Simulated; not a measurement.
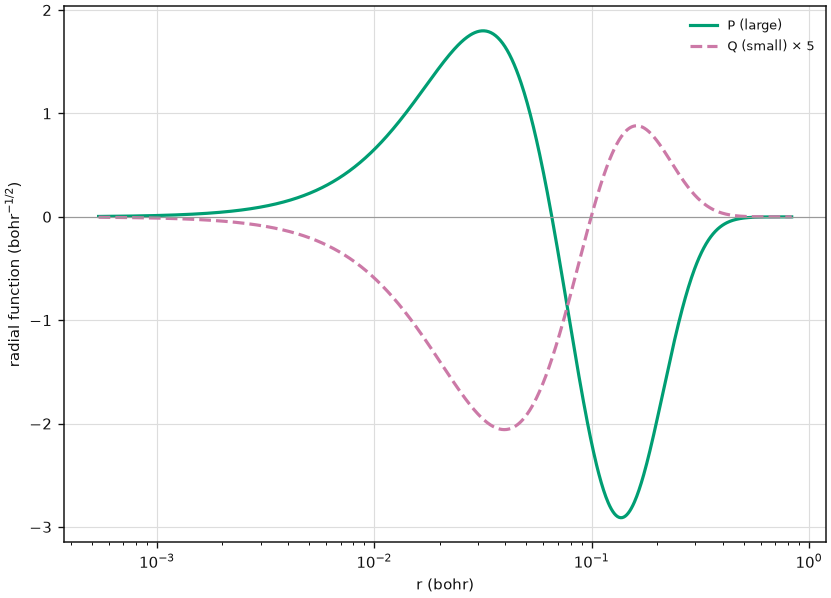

The Np⁷³⁺ ion in the configuration [Ar] 3d2 (3d3/2: 2). Level of theory: Dirac Kohn-Sham, BLYP, spin-unpolarised, spherical densities, finite nucleus. Computed with the in-house radial solver.

The plot shows the large and small radial components of the 3p3/2 spinor.

> What does the plot show?

The spinor has κ = −2: the large component has l = 1 and 1 radial node (r = 0.0656 bohr), the small one has l = 2. The small component carries 1.0 % of the norm; ⟨r⟩ = 0.144 bohr and the eigenvalue is −9560 eV.

Timing: the run behind this took 0.08 s of wall time on one thread (processor not recorded).
